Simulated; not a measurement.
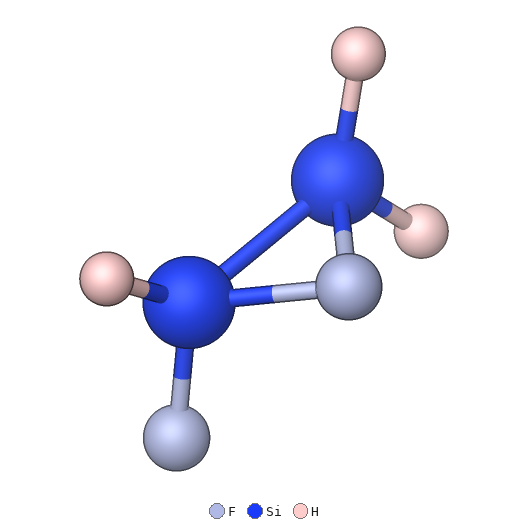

Every bond is drawn as one stick, whatever its order.

The species has charge +1 and is a spin singlet. Computed geometry: PBE-D4/def2-SVP optimisation. No frequency run is at hand to confirm it as a minimum.

Description:

The species is F2H3Si2(+). The point group is C1.

The calculation behind this (7 atoms in its input) took 17 s on 2 threads of Arm Neoverse V1. The host was shared with other jobs. The program was a development build.
